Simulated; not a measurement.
## Molecular dynamics of MoHClF₆ (part 1 of 3)

System: MoHClF₆.
Method: RKS PBE/def2-SVP.

It belongs to a series of runs on one base structure; here: dynamics from the highest image of the converged band. Figures and captions count atoms from 1; the log counts them from 0 in places.

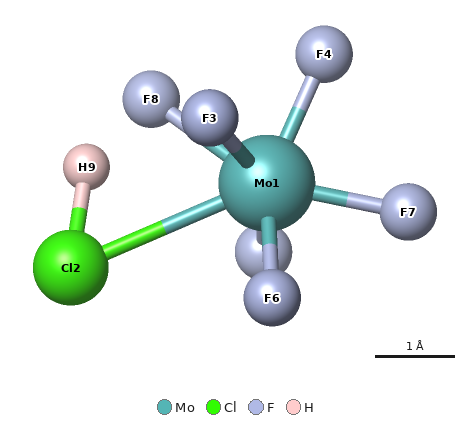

Figure 1. The starting structure (ball-and-stick view, seen at a tilt; atoms are numbered from 1 in the order of the input). Sticks mark near contacts. Bond lengths as drawn: Cl–H 1.49 Å, Cl–Mo 2.73 Å and F–Mo 1.83 to 2.09 Å.

Input file:
```yaml
crystal:
  periodic: [false, false, false]
  atoms:
    - { symbol: Mo, position_ang: [0.163551, 0.163027, -0.11752] }
    - { symbol: Cl, position_ang: [0.524889, -0.487695, 2.514085] }
    - { symbol: F, position_ang: [1.989517, -0.061246, -0.091862] }
    - { symbol: F, position_ang: [0.523035, 1.629792, -1.177601] }
    - { symbol: F, position_ang: [-1.484818, 0.493619, 0.616305] }
    - { symbol: F, position_ang: [0.136952, -1.682589, -0.049841] }
    - { symbol: F, position_ang: [-0.733838, -0.26216, -1.678253] }
    - { symbol: F, position_ang: [0.608777, 1.729746, 1.19447] }
    - { symbol: H, position_ang: [0.641635, 0.946006, 2.142519] }
basis:
  gaussian: { orbitals: def2-SVP }
hamiltonian:
  xc: pbe
md:
  timestep: 0.5
  n_steps: 200
  ensemble: nve
  temperature: 100.0
  initial_velocities: maxwell_boltzmann
  seed: 7459
```

Machine: 4 threads of AMD EPYC (Zen 3), 32 GiB of memory available, shared host.

Command:
```bash
dft run input.yaml --threads 4 --pin off --max-ram 5120MiB --backend cpu --events-out ev --progress --plain --runs-dir out
```

What the program printed:
```
Engine: dft, x86_64-unknown-linux-gnu
Functional definition: PBE
  parameter kappa = 0.804
  parameter beta = 0.06672455060314922
  exchange = pbe_x(kappa = kappa, mu = beta*pi^2/3)
  correlation = pbe_c(beta = beta)
1444 factors; their error is unknown
mean field evaluation 1: about -30651.3469 eV, gradient 9.0e1 eV
mean field evaluation 2: about -30368.7358 eV, gradient 3.5e2 eV
mean field evaluation 4: about -30661.1311 eV, gradient 5.3e1 eV
mean field evaluation 8: about -30665.9826 eV, gradient 1.7e0 eV
mean field evaluation 16: about -30665.9186 eV, gradient 9.6e-3 eV
mean field -30665.91862274 eV, -1126.9517232796 hartree, gradient 5.3e-5 eV, S^2 0.000000; 0 other end points of the search recorded, 0 dependent functions left out
the calculation of the forces begins
reference -30665.91869786 eV, -1126.9517260401 hartree; 43, 43 occupied and 95, 95 virtual orbitals, 1444 factors
md step     0: t =     0.00 fs  T =   100.0 K  F+E_penalty+E_count = -30665.91862274 eV  E_kin = 0.090482 eV  conserved = -30665.82814074 eV  (35 SCF iters)
these checks for a lower state are left out or cut short: starts, cluster_reference, orbital_swaps, neighbouring_geometries, increment
1444 factors; their error is unknown
mean field -30665.91820638 eV, -1126.9517079785 hartree, gradient 1.9e-5 eV, S^2 0.000000; 0 other end points of the search recorded, 0 dependent functions left out
the calculation of the forces begins
reference -30665.91828148 eV, -1126.9517107385 hartree; 43, 43 occupied and 95, 95 virtual orbitals, 1444 factors
md step     1: t =     0.50 fs  T =    99.5 K  F+E_penalty+E_count = -30665.91820638 eV  E_kin = 0.090073 eV  conserved = -30665.82813352 eV  (36 SCF iters)
[... from here on the SCF iterations and repeated set-up lines of each step are left out, up to the last step ...]
md step     2: t =     1.00 fs  T =    98.1 K  F+E_penalty+E_count = -30665.91686150 eV  E_kin = 0.088737 eV  conserved = -30665.82812445 eV  (36 SCF iters)
md step     3: t =     1.50 fs  T =    95.7 K  F+E_penalty+E_count = -30665.91471122 eV  E_kin = 0.086597 eV  conserved = -30665.82811421 eV  (36 SCF iters)
md step     4: t =     2.00 fs  T =    92.6 K  F+E_penalty+E_count = -30665.91189899 eV  E_kin = 0.083795 eV  conserved = -30665.82810371 eV  (35 SCF iters)
md step     5: t =     2.50 fs  T =    88.9 K  F+E_penalty+E_count = -30665.90857708 eV  E_kin = 0.080484 eV  conserved = -30665.82809343 eV  (36 SCF iters)
md step     6: t =     3.00 fs  T =    84.9 K  F+E_penalty+E_count = -30665.90489776 eV  E_kin = 0.076814 eV  conserved = -30665.82808380 eV  (35 SCF iters)
md step     7: t =     3.50 fs  T =    80.6 K  F+E_penalty+E_count = -30665.90100598 eV  E_kin = 0.072931 eV  conserved = -30665.82807539 eV  (35 SCF iters)
md step     8: t =     4.00 fs  T =    76.2 K  F+E_penalty+E_count = -30665.89703262 eV  E_kin = 0.068965 eV  conserved = -30665.82806802 eV  (35 SCF iters)
md step     9: t =     4.50 fs  T =    71.9 K  F+E_penalty+E_count = -30665.89309151 eV  E_kin = 0.065029 eV  conserved = -30665.82806204 eV  (36 SCF iters)
md step    10: t =     5.00 fs  T =    67.7 K  F+E_penalty+E_count = -30665.88927596 eV  E_kin = 0.061218 eV  conserved = -30665.82805751 eV  (36 SCF iters)
md step    11: t =     5.50 fs  T =    63.7 K  F+E_penalty+E_count = -30665.88565778 eV  E_kin = 0.057603 eV  conserved = -30665.82805442 eV  (36 SCF iters)
md step    12: t =     6.00 fs  T =    59.9 K  F+E_penalty+E_count = -30665.88228672 eV  E_kin = 0.054235 eV  conserved = -30665.82805190 eV  (36 SCF iters)
md step    13: t =     6.50 fs  T =    56.5 K  F+E_penalty+E_count = -30665.87919503 eV  E_kin = 0.051144 eV  conserved = -30665.82805102 eV  (37 SCF iters)
md step    14: t =     7.00 fs  T =    53.4 K  F+E_penalty+E_count = -30665.87639667 eV  E_kin = 0.048345 eV  conserved = -30665.82805120 eV  (36 SCF iters)
md step    15: t =     7.50 fs  T =    50.7 K  F+E_penalty+E_count = -30665.87389255 eV  E_kin = 0.045841 eV  conserved = -30665.82805182 eV  (36 SCF iters)
md step    16: t =     8.00 fs  T =    48.2 K  F+E_penalty+E_count = -30665.87167531 eV  E_kin = 0.043623 eV  conserved = -30665.82805270 eV  (36 SCF iters)
md step    17: t =     8.50 fs  T =    46.1 K  F+E_penalty+E_count = -30665.86973317 eV  E_kin = 0.041680 eV  conserved = -30665.82805358 eV  (37 SCF iters)
md step    18: t =     9.00 fs  T =    44.2 K  F+E_penalty+E_count = -30665.86805402 eV  E_kin = 0.040000 eV  conserved = -30665.82805423 eV  (37 SCF iters)
md step    19: t =     9.50 fs  T =    42.6 K  F+E_penalty+E_count = -30665.86662889 eV  E_kin = 0.038574 eV  conserved = -30665.82805477 eV  (37 SCF iters)
md step    20: t =    10.00 fs  T =    41.3 K  F+E_penalty+E_count = -30665.86545296 eV  E_kin = 0.037398 eV  conserved = -30665.82805472 eV  (27 SCF iters)
md step    21: t =    10.50 fs  T =    40.3 K  F+E_penalty+E_count = -30665.86452736 eV  E_kin = 0.036473 eV  conserved = -30665.82805439 eV  (27 SCF iters)
md step    22: t =    11.00 fs  T =    39.6 K  F+E_penalty+E_count = -30665.86385732 eV  E_kin = 0.035803 eV  conserved = -30665.82805390 eV  (27 SCF iters)
md step    23: t =    11.50 fs  T =    39.1 K  F+E_penalty+E_count = -30665.86345021 eV  E_kin = 0.035397 eV  conserved = -30665.82805346 eV  (27 SCF iters)
md step    24: t =    12.00 fs  T =    39.0 K  F+E_penalty+E_count = -30665.86331257 eV  E_kin = 0.035259 eV  conserved = -30665.82805328 eV  (27 SCF iters)
md step    25: t =    12.50 fs  T =    39.1 K  F+E_penalty+E_count = -30665.86344693 eV  E_kin = 0.035393 eV  conserved = -30665.82805355 eV  (27 SCF iters)
md step    26: t =    13.00 fs  T =    39.6 K  F+E_penalty+E_count = -30665.86384904 eV  E_kin = 0.035795 eV  conserved = -30665.82805437 eV  (27 SCF iters)
md step    27: t =    13.50 fs  T =    40.3 K  F+E_penalty+E_count = -30665.86450594 eV  E_kin = 0.036450 eV  conserved = -30665.82805579 eV  (36 SCF iters)
md step    28: t =    14.00 fs  T =    41.3 K  F+E_penalty+E_count = -30665.86539524 eV  E_kin = 0.037337 eV  conserved = -30665.82805778 eV  (36 SCF iters)
md step    29: t =    14.50 fs  T =    42.5 K  F+E_penalty+E_count = -30665.86648555 eV  E_kin = 0.038425 eV  conserved = -30665.82806025 eV  (36 SCF iters)
md step    30: t =    15.00 fs  T =    43.8 K  F+E_penalty+E_count = -30665.86773787 eV  E_kin = 0.039675 eV  conserved = -30665.82806304 eV  (36 SCF iters)
md step    31: t =    15.50 fs  T =    45.4 K  F+E_penalty+E_count = -30665.86910783 eV  E_kin = 0.041042 eV  conserved = -30665.82806593 eV  (36 SCF iters)
md step    32: t =    16.00 fs  T =    46.9 K  F+E_penalty+E_count = -30665.87054828 eV  E_kin = 0.042479 eV  conserved = -30665.82806887 eV  (37 SCF iters)
md step    33: t =    16.50 fs  T =    48.6 K  F+E_penalty+E_count = -30665.87201146 eV  E_kin = 0.043940 eV  conserved = -30665.82807168 eV  (36 SCF iters)
md step    34: t =    17.00 fs  T =    50.2 K  F+E_penalty+E_count = -30665.87345135 eV  E_kin = 0.045377 eV  conserved = -30665.82807424 eV  (37 SCF iters)
md step    35: t =    17.50 fs  T =    51.7 K  F+E_penalty+E_count = -30665.87482593 eV  E_kin = 0.046749 eV  conserved = -30665.82807713 eV  (37 SCF iters)
md step    36: t =    18.00 fs  T =    53.1 K  F+E_penalty+E_count = -30665.87609597 eV  E_kin = 0.048017 eV  conserved = -30665.82807902 eV  (36 SCF iters)
md step    37: t =    18.50 fs  T =    54.3 K  F+E_penalty+E_count = -30665.87722967 eV  E_kin = 0.049149 eV  conserved = -30665.82808054 eV  (36 SCF iters)
md step    38: t =    19.00 fs  T =    55.4 K  F+E_penalty+E_count = -30665.87820038 eV  E_kin = 0.050119 eV  conserved = -30665.82808165 eV  (37 SCF iters)
md step    39: t =    19.50 fs  T =    56.3 K  F+E_penalty+E_count = -30665.87898745 eV  E_kin = 0.050905 eV  conserved = -30665.82808230 eV  (36 SCF iters)
md step    40: t =    20.00 fs  T =    56.9 K  F+E_penalty+E_count = -30665.87957649 eV  E_kin = 0.051494 eV  conserved = -30665.82808268 eV  (37 SCF iters)
md step    41: t =    20.50 fs  T =    57.3 K  F+E_penalty+E_count = -30665.87995867 eV  E_kin = 0.051876 eV  conserved = -30665.82808272 eV  (36 SCF iters)
md step    42: t =    21.00 fs  T =    57.5 K  F+E_penalty+E_count = -30665.88013081 eV  E_kin = 0.052048 eV  conserved = -30665.82808245 eV  (38 SCF iters)
md step    43: t =    21.50 fs  T =    57.5 K  F+E_penalty+E_count = -30665.88009495 eV  E_kin = 0.052013 eV  conserved = -30665.82808202 eV  (36 SCF iters)
md step    44: t =    22.00 fs  T =    57.2 K  F+E_penalty+E_count = -30665.87985737 eV  E_kin = 0.051776 eV  conserved = -30665.82808121 eV  (37 SCF iters)
md step    45: t =    22.50 fs  T =    56.8 K  F+E_penalty+E_count = -30665.87942876 eV  E_kin = 0.051349 eV  conserved = -30665.82808020 eV  (36 SCF iters)
md step    46: t =    23.00 fs  T =    56.1 K  F+E_penalty+E_count = -30665.87882308 eV  E_kin = 0.050744 eV  conserved = -30665.82807902 eV  (36 SCF iters)
md step    47: t =    23.50 fs  T =    55.2 K  F+E_penalty+E_count = -30665.87805713 eV  E_kin = 0.049979 eV  conserved = -30665.82807771 eV  (36 SCF iters)
md step    48: t =    24.00 fs  T =    54.2 K  F+E_penalty+E_count = -30665.87714994 eV  E_kin = 0.049074 eV  conserved = -30665.82807630 eV  (36 SCF iters)
md step    49: t =    24.50 fs  T =    53.1 K  F+E_penalty+E_count = -30665.87612246 eV  E_kin = 0.048048 eV  conserved = -30665.82807480 eV  (37 SCF iters)
md step    50: t =    25.00 fs  T =    51.9 K  F+E_penalty+E_count = -30665.87499727 eV  E_kin = 0.046924 eV  conserved = -30665.82807322 eV  (37 SCF iters)
md step    51: t =    25.50 fs  T =    50.5 K  F+E_penalty+E_count = -30665.87379864 eV  E_kin = 0.045727 eV  conserved = -30665.82807153 eV  (36 SCF iters)
md step    52: t =    26.00 fs  T =    49.2 K  F+E_penalty+E_count = -30665.87255263 eV  E_kin = 0.044483 eV  conserved = -30665.82806967 eV  (36 SCF iters)
md step    53: t =    26.50 fs  T =    47.8 K  F+E_penalty+E_count = -30665.87128761 eV  E_kin = 0.043220 eV  conserved = -30665.82806771 eV  (36 SCF iters)
md step    54: t =    27.00 fs  T =    46.4 K  F+E_penalty+E_count = -30665.87003429 eV  E_kin = 0.041969 eV  conserved = -30665.82806562 eV  (28 SCF iters)
md step    55: t =    27.50 fs  T =    45.1 K  F+E_penalty+E_count = -30665.86882603 eV  E_kin = 0.040763 eV  conserved = -30665.82806334 eV  (27 SCF iters)
md step    56: t =    28.00 fs  T =    43.8 K  F+E_penalty+E_count = -30665.86769895 eV  E_kin = 0.039638 eV  conserved = -30665.82806092 eV  (27 SCF iters)
md step    57: t =    28.50 fs  T =    42.7 K  F+E_penalty+E_count = -30665.86669120 eV  E_kin = 0.038633 eV  conserved = -30665.82805818 eV  (28 SCF iters)
md step    58: t =    29.00 fs  T =    41.8 K  F+E_penalty+E_count = -30665.86584305 eV  E_kin = 0.037787 eV  conserved = -30665.82805565 eV  (37 SCF iters)
md step    59: t =    29.50 fs  T =    41.0 K  F+E_penalty+E_count = -30665.86519424 eV  E_kin = 0.037141 eV  conserved = -30665.82805323 eV  (36 SCF iters)
md step    60: t =    30.00 fs  T =    40.6 K  F+E_penalty+E_count = -30665.86478297 eV  E_kin = 0.036732 eV  conserved = -30665.82805106 eV  (37 SCF iters)
md step    61: t =    30.50 fs  T =    40.4 K  F+E_penalty+E_count = -30665.86464337 eV  E_kin = 0.036594 eV  conserved = -30665.82804931 eV  (37 SCF iters)
md step    62: t =    31.00 fs  T =    40.6 K  F+E_penalty+E_count = -30665.86480279 eV  E_kin = 0.036755 eV  conserved = -30665.82804818 eV  (36 SCF iters)
md step    63: t =    31.50 fs  T =    41.1 K  F+E_penalty+E_count = -30665.86527877 eV  E_kin = 0.037231 eV  conserved = -30665.82804781 eV  (36 SCF iters)
md step    64: t =    32.00 fs  T =    42.0 K  F+E_penalty+E_count = -30665.86607619 eV  E_kin = 0.038028 eV  conserved = -30665.82804862 eV  (37 SCF iters)
md step    65: t =    32.50 fs  T =    43.2 K  F+E_penalty+E_count = -30665.86718390 eV  E_kin = 0.039133 eV  conserved = -30665.82805101 eV  (37 SCF iters)
md step    66: t =    33.00 fs  T =    44.8 K  F+E_penalty+E_count = -30665.86857103 eV  E_kin = 0.040516 eV  conserved = -30665.82805455 eV  (37 SCF iters)
md step    67: t =    33.50 fs  T =    46.6 K  F+E_penalty+E_count = -30665.87018618 eV  E_kin = 0.042126 eV  conserved = -30665.82805972 eV  (37 SCF iters)
md step    68: t =    34.00 fs  T =    48.5 K  F+E_penalty+E_count = -30665.87195435 eV  E_kin = 0.043888 eV  conserved = -30665.82806659 eV  (37 SCF iters)
md step    69: t =    34.50 fs  T =    50.5 K  F+E_penalty+E_count = -30665.87377652 eV  E_kin = 0.045701 eV  conserved = -30665.82807520 eV  (35 SCF iters)
md step    70: t =    35.00 fs  T =    52.4 K  F+E_penalty+E_count = -30665.87553028 eV  E_kin = 0.047445 eV  conserved = -30665.82808529 eV  (35 SCF iters)
md step    71: t =    35.50 fs  T =    54.1 K  F+E_penalty+E_count = -30665.87707258 eV  E_kin = 0.048977 eV  conserved = -30665.82809604 eV  (35 SCF iters)
md step    72: t =    36.00 fs  T =    55.4 K  F+E_penalty+E_count = -30665.87824830 eV  E_kin = 0.050140 eV  conserved = -30665.82810800 eV  (36 SCF iters)
md step    73: t =    36.50 fs  T =    56.1 K  F+E_penalty+E_count = -30665.87889747 eV  E_kin = 0.050778 eV  conserved = -30665.82811960 eV  (35 SCF iters)
md step    74: t =    37.00 fs  T =    56.1 K  F+E_penalty+E_count = -30665.87887326 eV  E_kin = 0.050744 eV  conserved = -30665.82812931 eV  (35 SCF iters)
md step    75: t =    37.50 fs  T =    55.2 K  F+E_penalty+E_count = -30665.87806344 eV  E_kin = 0.049928 eV  conserved = -30665.82813542 eV  (35 SCF iters)
md step    76: t =    38.00 fs  T =    53.4 K  F+E_penalty+E_count = -30665.87641681 eV  E_kin = 0.048281 eV  conserved = -30665.82813596 eV  (35 SCF iters)
md step    77: t =    38.50 fs  T =    50.7 K  F+E_penalty+E_count = -30665.87397194 eV  E_kin = 0.045843 eV  conserved = -30665.82812913 eV  (35 SCF iters)
md step    78: t =    39.00 fs  T =    47.3 K  F+E_penalty+E_count = -30665.87088202 eV  E_kin = 0.042768 eV  conserved = -30665.82811393 eV  (36 SCF iters)
md step    79: t =    39.50 fs  T =    43.5 K  F+E_penalty+E_count = -30665.86742717 eV  E_kin = 0.039336 eV  conserved = -30665.82809076 eV  (35 SCF iters)
md step    80: t =    40.00 fs  T =    39.7 K  F+E_penalty+E_count = -30665.86400450 eV  E_kin = 0.035942 eV  conserved = -30665.82806206 eV  (35 SCF iters)
md step    81: t =    40.50 fs  T =    36.5 K  F+E_penalty+E_count = -30665.86108792 eV  E_kin = 0.033056 eV  conserved = -30665.82803229 eV  (37 SCF iters)
md step    82: t =    41.00 fs  T =    34.4 K  F+E_penalty+E_count = -30665.85915782 eV  E_kin = 0.031150 eV  conserved = -30665.82800733 eV  (36 SCF iters)
md step    83: t =    41.50 fs  T =    33.8 K  F+E_penalty+E_count = -30665.85861073 eV  E_kin = 0.030618 eV  conserved = -30665.82799239 eV  (27 SCF iters)
md step    84: t =    42.00 fs  T =    35.0 K  F+E_penalty+E_count = -30665.85967462 eV  E_kin = 0.031682 eV  conserved = -30665.82799240 eV  (27 SCF iters)
md step    85: t =    42.50 fs  T =    38.0 K  F+E_penalty+E_count = -30665.86234826 eV  E_kin = 0.034341 eV  conserved = -30665.82800738 eV  (28 SCF iters)
md step    86: t =    43.00 fs  T =    42.4 K  F+E_penalty+E_count = -30665.86639521 eV  E_kin = 0.038361 eV  conserved = -30665.82803436 eV  (36 SCF iters)
md step    87: t =    43.50 fs  T =    47.9 K  F+E_penalty+E_count = -30665.87138850 eV  E_kin = 0.043321 eV  conserved = -30665.82806781 eV  (36 SCF iters)
md step    88: t =    44.00 fs  T =    53.8 K  F+E_penalty+E_count = -30665.87679455 eV  E_kin = 0.048693 eV  conserved = -30665.82810141 eV  (37 SCF iters)
md step    89: t =    44.50 fs  T =    59.6 K  F+E_penalty+E_count = -30665.88206996 eV  E_kin = 0.053940 eV  conserved = -30665.82812968 eV  (36 SCF iters)
md step    90: t =    45.00 fs  T =    64.8 K  F+E_penalty+E_count = -30665.88674572 eV  E_kin = 0.058596 eV  conserved = -30665.82814927 eV  (35 SCF iters)
md step    91: t =    45.50 fs  T =    68.9 K  F+E_penalty+E_count = -30665.89048135 eV  E_kin = 0.062322 eV  conserved = -30665.82815903 eV  (35 SCF iters)
md step    92: t =    46.00 fs  T =    71.8 K  F+E_penalty+E_count = -30665.89308549 eV  E_kin = 0.064926 eV  conserved = -30665.82815974 eV  (35 SCF iters)
md step    93: t =    46.50 fs  T =    73.3 K  F+E_penalty+E_count = -30665.89450775 eV  E_kin = 0.066354 eV  conserved = -30665.82815329 eV  (35 SCF iters)
md step    94: t =    47.00 fs  T =    73.7 K  F+E_penalty+E_count = -30665.89481259 eV  E_kin = 0.066671 eV  conserved = -30665.82814196 eV  (35 SCF iters)
md step    95: t =    47.50 fs  T =    73.0 K  F+E_penalty+E_count = -30665.89414549 eV  E_kin = 0.066017 eV  conserved = -30665.82812803 eV  (36 SCF iters)
md step    96: t =    48.00 fs  T =    71.4 K  F+E_penalty+E_count = -30665.89269895 eV  E_kin = 0.064586 eV  conserved = -30665.82811332 eV  (36 SCF iters)
md step    97: t =    48.50 fs  T =    69.2 K  F+E_penalty+E_count = -30665.89068358 eV  E_kin = 0.062584 eV  conserved = -30665.82809922 eV  (36 SCF iters)
md step    98: t =    49.00 fs  T =    66.6 K  F+E_penalty+E_count = -30665.88830650 eV  E_kin = 0.060219 eV  conserved = -30665.82808745 eV  (37 SCF iters)
md step    99: t =    49.50 fs  T =    63.7 K  F+E_penalty+E_count = -30665.88575315 eV  E_kin = 0.057676 eV  conserved = -30665.82807703 eV  (37 SCF iters)
md step   100: t =    50.00 fs  T =    60.9 K  F+E_penalty+E_count = -30665.88318268 eV  E_kin = 0.055114 eV  conserved = -30665.82806895 eV  (36 SCF iters)
md step   101: t =    50.50 fs  T =    58.2 K  F+E_penalty+E_count = -30665.88072056 eV  E_kin = 0.052658 eV  conserved = -30665.82806305 eV  (37 SCF iters)
md step   102: t =    51.00 fs  T =    55.7 K  F+E_penalty+E_count = -30665.87845951 eV  E_kin = 0.050400 eV  conserved = -30665.82805917 eV  (37 SCF iters)
md step   103: t =    51.50 fs  T =    53.5 K  F+E_penalty+E_count = -30665.87646203 eV  E_kin = 0.048405 eV  conserved = -30665.82805695 eV  (36 SCF iters)
md step   104: t =    52.00 fs  T =    51.6 K  F+E_penalty+E_count = -30665.87476499 eV  E_kin = 0.046709 eV  conserved = -30665.82805601 eV  (36 SCF iters)
md step   105: t =    52.50 fs  T =    50.1 K  F+E_penalty+E_count = -30665.87338553 eV  E_kin = 0.045329 eV  conserved = -30665.82805612 eV  (37 SCF iters)
md step   106: t =    53.00 fs  T =    48.9 K  F+E_penalty+E_count = -30665.87232613 eV  E_kin = 0.044270 eV  conserved = -30665.82805651 eV  (37 SCF iters)
md step   107: t =    53.50 fs  T =    48.1 K  F+E_penalty+E_count = -30665.87158153 eV  E_kin = 0.043524 eV  conserved = -30665.82805716 eV  (37 SCF iters)
```

Timing: the PBE/def2-SVP dynamics run behind this (9 atoms in its input) took 8.8 min (wall time) on 4 threads of AMD EPYC 7R43 (Zen 3). The machine was shared, so the time is rough. The program was a development build.
